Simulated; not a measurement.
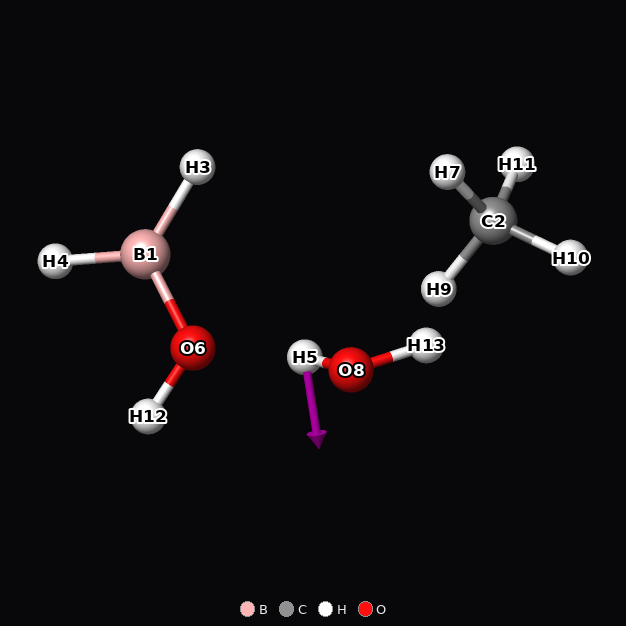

The arrows show one normal mode. Harmonic vibrations computed with RKS PBE0-D4/def2-TZVP at a stationary point of the same level.

Q: Estimate its harmonic wavenumber.

A: 474 cm⁻¹; it is mode 12 of 33 counted from the lowest.

Time and hardware: the PBE0-D4/def2-TZVP vibrational analysis behind this (13 atoms in its input) took 65 s of wall time on 4 threads (processor not recorded). The program was a development build.
